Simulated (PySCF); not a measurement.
C$_{3}$H$_{3}$N$_{3}$, SMILES `c1ncncn1`.

PySCF calculation, 6-31G* basis, gas phase; geometry: GFN2-xTB. No frequency check shows the geometry to be a minimum.

Coordinates in Å:

```
C1       1.2416   -0.3351    0.0000
N2       0.3485   -1.3102    0.0000
C3      -0.9110   -0.9077    0.0000
N4      -1.3089    0.3533    0.0000
C5      -0.3306    1.2429    0.0000
N6       0.9604    0.9569    0.0000
H7       2.2873   -0.6172    0.0000
H8      -1.6783   -1.6721    0.0000
H9      -0.6091    2.2894    0.0000
```

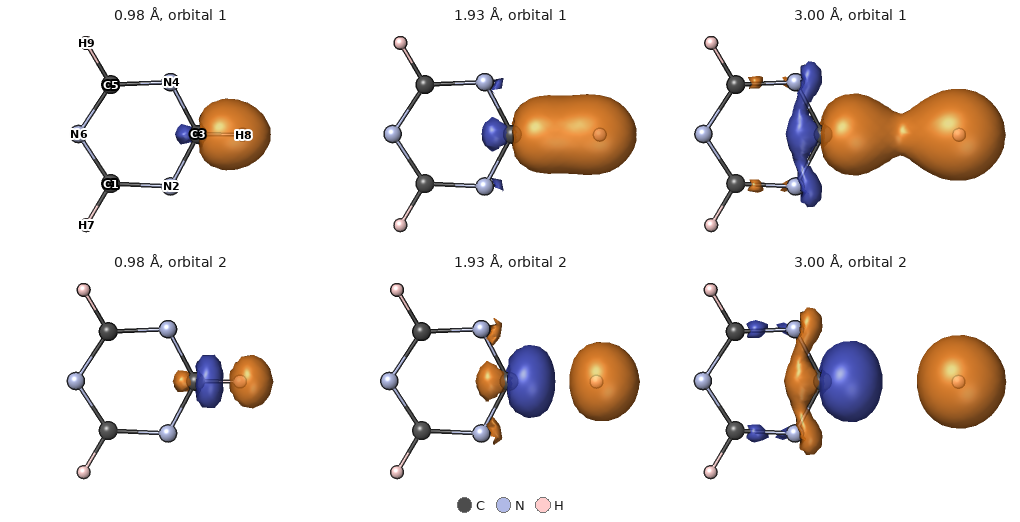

Rigid stretch of the C3–H8 bond. The two CASSCF(2,2) natural orbitals nearest half filling (orbital 1 the more occupied).

How do the occupations change along the stretch?

0.98 Å: 1.99 and 0.01; 1.93 Å: 1.81 and 0.19; 3.00 Å: 1.26 and 0.74. At the longest distance computed (3.00 Å) they are 1.26 and 0.74, and the effective number of unpaired electrons is 1.7.

UHF's ⟨S²⟩ passes 1 along the scan (up to 1.38), so it also polarises electrons outside the stretched bond; its energy lowering isn't due to that bond alone.

UHF already breaks spin symmetry near equilibrium here (⟨S²⟩ = 0.04 at 1.07 Å), for reasons apart from this bond.

How much energy does the stretch cost?

By CASSCF, 4.5 eV from the lowest point of the scan (1.07 Å) to 3.00 Å; RHF gives 8.0 eV from its own lowest point. The fragments aren't relaxed and dynamic correlation is missing, so this isn't a bond dissociation energy.

Run time: the PySCF run behind this (9 atoms in its input) took 2.5 min on one thread of Intel Xeon Platinum 8488C (Sapphire Rapids). The host was shared with other jobs.
